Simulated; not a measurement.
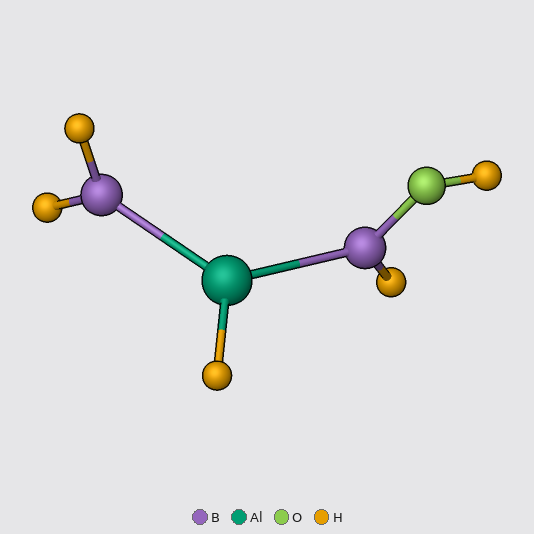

Harmonic vibrations computed with RKS PBE0-D4/def2-TZVP at a stationary point of the same level.

> How many imaginary frequencies does it have?

A minimum: no imaginary frequency, and the lowest mode lies at 62 cm⁻¹.

> List the wavenumbers.

21 modes: 62, 114, 161, 260, 343, 437, 472, 553, 577, 631, 850, 877, 984, 1144, 1183, 1324, 1859, 2481, 2548, 2619, 3832 cm⁻¹.

Run time: the PBE0-D4/def2-TZVP vibrational analysis behind this (9 atoms in its input) took 2 min (wall time) on 2 threads of Intel Xeon Platinum 8488C. The host was shared, so the time is rough. The program was a development build.
